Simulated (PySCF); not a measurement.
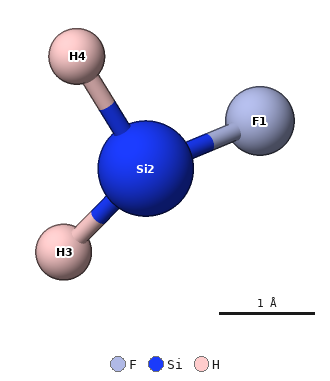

Fig. 1: The input geometry (ball-and-stick view, seen at a tilt; atoms are numbered from 1 in the order of the input).

Geometry relaxation of SiH2F

SiH2F, multiplicity 2, computed with PBE0/def2-TZVP, UKS, dispersion D4 (PySCF 2.14.0).

Figures and captions count atoms from 1; the log counts them from 0 in places.

## Input (run.py)
```python
from pyscf import gto, dft
from pyscf.geomopt.geometric_solver import kernel as optimise

molecule = gto.M(
    atom='F -1.265467 0.153708 0.853020; Si 0.052041 -0.025948 -0.036743; H -0.377318 -0.199439 -1.443289; H 0.773682 -1.201696 0.456924',
    spin=1,
    verbose=3,
    max_memory=1860,
    basis='def2-tzvp',
)

mf = dft.UKS(molecule, xc='pbe0')
mf = mf.density_fit(auxbasis='def2-universal-jkfit')
mf.max_cycle = 100
mf.disp = 'd4'
mf.grids.level = 4
mf.conv_tol = 1e-09
converged, mol_eq = optimise(mf, maxsteps=80)
print('converged:', converged)
print(mol_eq.tostring())

mf.reset(mol_eq)
molecule = mol_eq
mf.kernel()
etot = mf.e_tot
print('Final energy', etot)
```

Launch command:
```bash
OMP_NUM_THREADS=1 python run.py
```

## Log
```
#|     Arguments passed to driver run_optimizer():      |#
customengine              <pyscf.geomopt.geometric_solver.PySCFEngine object>
maxiter                   80
----------------------------------------------------------
Custom engine selected.
Bonds will be generated from interatomic distances less than 1.20 times sum of covalent radii
12 internal coordinates being used (instead of 12 Cartesians)
Internal coordinate system (atoms numbered from 1):
Distance 1-2
Distance 2-3
Distance 2-4
Angle 1-2-3
Angle 1-2-4
Angle 3-2-4
Translation-X 1-4
Translation-Y 1-4
Translation-Z 1-4
Rotation-A 1-4
Rotation-B 1-4
Rotation-C 1-4
<class 'geometric.internal.Distance'> : 3
<class 'geometric.internal.Angle'> : 3
<class 'geometric.internal.TranslationX'> : 1
<class 'geometric.internal.TranslationY'> : 1
<class 'geometric.internal.TranslationZ'> : 1
<class 'geometric.internal.RotationA'> : 1
<class 'geometric.internal.RotationB'> : 1
<class 'geometric.internal.RotationC'> : 1
> ===== Optimization Info: ====
> Job type: Energy minimization
> Maximum number of optimization cycles: 80
> Initial / maximum trust radius (Angstrom): 0.100 / 0.300
> Convergence Criteria:
> Will converge when all 5 criteria are reached:
>  |Delta-E| < 1.00e-06
>  RMS-Grad  < 3.00e-04
>  Max-Grad  < 4.50e-04
>  RMS-Disp  < 1.20e-03
>  Max-Disp  < 1.80e-03
> === End Optimization Info ===

Geometry optimization cycle 1
Cartesian coordinates (Angstrom)
 Atom        New coordinates             dX        dY        dZ
   F  -1.265467   0.153708   0.853020    0.000000  0.000000 -0.000000
  Si   0.052041  -0.025948  -0.036743    0.000000  0.000000  0.000000
   H  -0.377318  -0.199439  -1.443289    0.000000  0.000000  0.000000
   H   0.773682  -1.201696   0.456924    0.000000  0.000000  0.000000

WARN: Mole.unit (angstrom) is changed to Bohr

WARN: HOMO -0.169869501240484 >= LUMO -0.169869501240484

converged SCF energy = -390.36896602534  <S^2> = 0.75186529  2S+1 = 2.0018644
--------------- DFUKS_Scanner gradients ---------------
         x                y                z
0 F     0.0021382710    -0.0004253767    -0.0017689609
1 Si     0.0017318718    -0.0069231362     0.0016749168
2 H     0.0005260014     0.0003667309     0.0030047975
3 H    -0.0043697110     0.0069741954    -0.0028902771
----------------------------------------------
cycle 1: E = -390.368966025  dE = -390.369  norm(grad) = 0.0121303
Step    0 : Gradient = 6.065e-03/8.723e-03 (rms/max) Energy = -390.3689660253
Hessian Eigenvalues: 5.00000e-02 5.00000e-02 5.00000e-02 ... 1.77345e-01 1.84888e-01 5.12308e-01

Geometry optimization cycle 2
Cartesian coordinates (Angstrom)
 Atom        New coordinates             dX        dY        dZ
   F  -1.271503   0.158456   0.856633   -0.006036  0.004748  0.003613
  Si   0.046308  -0.021814  -0.037729   -0.005733  0.004134 -0.000986
   H  -0.379486  -0.196190  -1.454803   -0.002168  0.003249 -0.011514
   H   0.786500  -1.213505   0.464944    0.012818 -0.011809  0.008020
converged SCF energy = -390.369197959326  <S^2> = 0.75187356  2S+1 = 2.0018727
--------------- DFUKS_Scanner gradients ---------------
         x                y                z
0 F     0.0004872542     0.0001696228    -0.0002246763
1 Si    -0.0008550224    -0.0004705992     0.0002434209
2 H     0.0000558661     0.0002654481    -0.0001561564
3 H     0.0003393521     0.0000253154     0.0001559959
----------------------------------------------
cycle 2: E = -390.369197959  dE = -0.000231934  norm(grad) = 0.00125162
Step    1 : Displace = 1.263e-02/1.949e-02 (rms/max) Trust = 1.000e-01 (=) Grad = 6.258e-04/1.006e-03 (rms/max) E (change) = -390.3691979593 (-2.319e-04) Quality = 0.952
Hessian Eigenvalues: 4.99870e-02 5.00000e-02 5.00000e-02 ... 1.78148e-01 2.05305e-01 5.07134e-01

Geometry optimization cycle 3
Cartesian coordinates (Angstrom)
 Atom        New coordinates             dX        dY        dZ
   F  -1.271629   0.156583   0.855050   -0.000126 -0.001873 -0.001583
  Si   0.048848  -0.017485  -0.037634    0.002540  0.004329  0.000095
   H  -0.379718  -0.198326  -1.452967   -0.000233 -0.002135  0.001836
   H   0.783163  -1.213398   0.463811   -0.003337  0.000107 -0.001133
converged SCF energy = -390.369201400307  <S^2> = 0.75187209  2S+1 = 2.0018712
--------------- DFUKS_Scanner gradients ---------------
         x                y                z
0 F     0.0002003687    -0.0001631908    -0.0001827165
1 Si    -0.0000063154     0.0004029656     0.0000838069
2 H    -0.0001124563    -0.0000767629     0.0000651854
3 H    -0.0000522861    -0.0001707387     0.0000568238
----------------------------------------------
cycle 3: E = -390.3692014  dE = -3.44098e-06  norm(grad) = 0.000572286
Step    2 : Displace = 3.553e-03/5.089e-03 (rms/max) Trust = 1.414e-01 (+) Grad = 2.861e-04/4.116e-04 (rms/max) E (change) = -390.3692014003 (-3.441e-06) Quality = 0.568
Hessian Eigenvalues: 4.95217e-02 5.00000e-02 5.00000e-02 ... 1.83182e-01 2.57928e-01 4.94337e-01

Geometry optimization cycle 4
Cartesian coordinates (Angstrom)
 Atom        New coordinates             dX        dY        dZ
   F  -1.272498   0.157501   0.855331   -0.000869  0.000918  0.000281
  Si   0.047668  -0.018696  -0.037770   -0.001180 -0.001211 -0.000137
   H  -0.378974  -0.198126  -1.453822    0.000744  0.000200 -0.000855
   H   0.783548  -1.213058   0.463802    0.000385  0.000341 -0.000009
converged SCF energy = -390.369202486864  <S^2> = 0.75187232  2S+1 = 2.0018714
--------------- DFUKS_Scanner gradients ---------------
         x                y                z
0 F     0.0000878976    -0.0000189892    -0.0000382491
1 Si    -0.0000499701     0.0000187073     0.0000440509
2 H    -0.0000173278     0.0000039479     0.0000085514
3 H     0.0000080402    -0.0000118672     0.0000075422
----------------------------------------------
cycle 4: E = -390.369202487  dE = -1.08656e-06  norm(grad) = 0.000122427
Step    3 : Displace = 1.157e-03/1.588e-03 (rms/max) Trust = 1.414e-01 (=) Grad = 6.121e-05/9.772e-05 (rms/max) E (change) = -390.3692024869 (-1.087e-06) Quality = 1.046
Hessian Eigenvalues: 4.70138e-02 5.00000e-02 5.00000e-02 ... 1.82720e-01 2.63329e-01 4.71357e-01

Geometry optimization cycle 5
Cartesian coordinates (Angstrom)
 Atom        New coordinates             dX        dY        dZ
   F  -1.273310   0.157783   0.854746   -0.000812  0.000282 -0.000585
  Si   0.047237  -0.018642  -0.037964   -0.000431  0.000053 -0.000194
   H  -0.378655  -0.198285  -1.454205    0.000319 -0.000159 -0.000383
   H   0.783091  -1.212837   0.463909   -0.000457  0.000220  0.000107
converged SCF energy = -390.369202508779  <S^2> = 0.75187238  2S+1 = 2.0018715
--------------- DFUKS_Scanner gradients ---------------
         x                y                z
0 F     0.0000217330     0.0000012187     0.0000141912
1 Si    -0.0000005513    -0.0000127945     0.0000082143
2 H    -0.0000032251     0.0000029798     0.0000054407
3 H     0.0000103919     0.0000007492    -0.0000057133
----------------------------------------------
cycle 5: E = -390.369202509  dE = -2.19148e-08  norm(grad) = 3.31172e-05
```

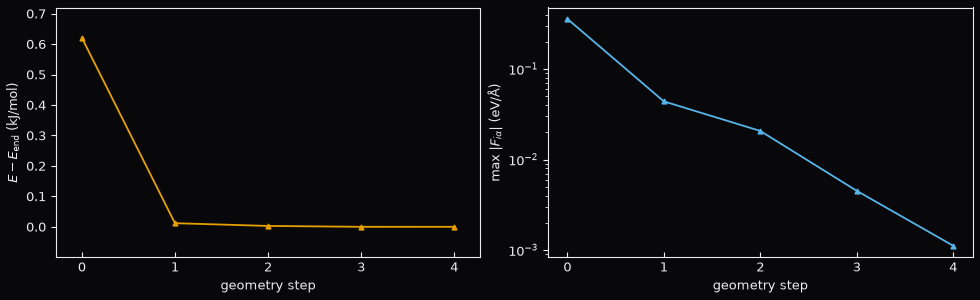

Fig. 2: Progress of the relaxation, step by step (steps are counted from 0).

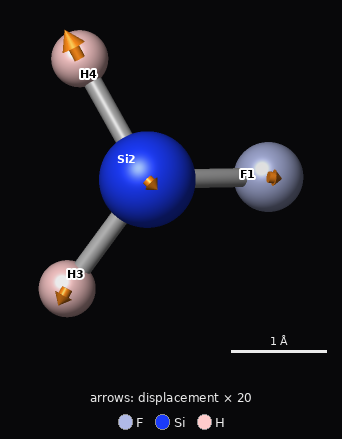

Fig. 3: The starting structure with the displacements as orange arrows, magnified 20 times (ball-and-stick view, seen at a tilt). The two geometries are laid on each other by the best rigid fit. The atom that moves furthest after the best rigid fit is H4 (0.017 Å). Largest moves by element: H 0.017 Å, Si 0.008 Å, F 0.008 Å. Among the contacts that change: Si2–H4 1.465 → 1.490 Å, Si2–H3 1.481 → 1.490 Å. The energy falls by 0.62 kJ/mol in 4 geometry steps. Largest force component: 0.36 eV/Å at the start, 0.0011 eV/Å at the end. (Atoms are counted from 1 in the order of the input.)

```
Step    4 : Displace = 1.529e-04/2.086e-04 (rms/max) Trust = 2.000e-01 (+) Grad = 1.656e-05/2.598e-05 (rms/max) E (change) = -390.3692025088 (-2.191e-08) Quality = 0.420
Hessian Eigenvalues: 4.70138e-02 5.00000e-02 5.00000e-02 ... 1.82720e-01 2.63329e-01 4.71357e-01
Converged! =D

converged: True
F          -1.27330965        0.15778274        0.85474561
Si          0.04723662       -0.01864226       -0.03796382
H          -0.37865486       -0.19828481       -1.45420472
H           0.78309086       -1.21283750        0.46390948

WARN: HOMO -0.17010890764508 >= LUMO -0.170108907645073

converged SCF energy = -390.369202509018  <S^2> = 0.7518724  2S+1 = 2.0018715
Final energy -390.3692025090178
```

## Trajectory as extended XYZ (Å, eV, eV/Å), 5 frames, from step=0 to step=4
```
4
Properties=species:S:1:pos:R:3:forces:R:3 step=0 energy=-10622.48071
F    -1.2655    0.1537    0.8530   -0.1100   0.0219   0.0910
Si    0.0520   -0.0259   -0.0367   -0.0891   0.3560  -0.0861
H    -0.3773   -0.1994   -1.4433   -0.0270  -0.0189  -0.1545
H     0.7737   -1.2017    0.4569    0.2247  -0.3586   0.1486
4
Properties=species:S:1:pos:R:3:forces:R:3 step=1 energy=-10622.48702
F    -1.2715    0.1585    0.8566   -0.0251  -0.0087   0.0116
Si    0.0463   -0.0218   -0.0377    0.0440   0.0242  -0.0125
H    -0.3795   -0.1962   -1.4548   -0.0029  -0.0137   0.0080
H     0.7865   -1.2135    0.4649   -0.0175  -0.0013  -0.0080
4
Properties=species:S:1:pos:R:3:forces:R:3 step=2 energy=-10622.48712
F    -1.2716    0.1566    0.8550   -0.0103   0.0084   0.0094
Si    0.0488   -0.0175   -0.0376    0.0003  -0.0207  -0.0043
H    -0.3797   -0.1983   -1.4530    0.0058   0.0039  -0.0034
H     0.7832   -1.2134    0.4638    0.0027   0.0088  -0.0029
4
Properties=species:S:1:pos:R:3:forces:R:3 step=3 energy=-10622.48715
F    -1.2725    0.1575    0.8553   -0.0045   0.0010   0.0020
Si    0.0477   -0.0187   -0.0378    0.0026  -0.0010  -0.0023
H    -0.3790   -0.1981   -1.4538    0.0009  -0.0002  -0.0004
H     0.7835   -1.2131    0.4638   -0.0004   0.0006  -0.0004
4
Properties=species:S:1:pos:R:3:forces:R:3 step=4 energy=-10622.48715
F    -1.2733    0.1578    0.8547   -0.0011  -0.0001  -0.0007
Si    0.0472   -0.0186   -0.0380    0.0000   0.0007  -0.0004
H    -0.3787   -0.1983   -1.4542    0.0002  -0.0002  -0.0003
H     0.7831   -1.2128    0.4639   -0.0005   0.0000   0.0003
```

## Summary

```tsv
quantity	value
outcome	converged
total energy	−390.369203 hartree
dispersion energy	−0.001168 hartree
basis functions	80
⟨S²⟩	0.752
dipole moment	1.21 D
hardware	1 thread of Arm Neoverse V1, 24 GiB of memory available, shared host
wall time	48 s
peak memory	0.78 GiB
```
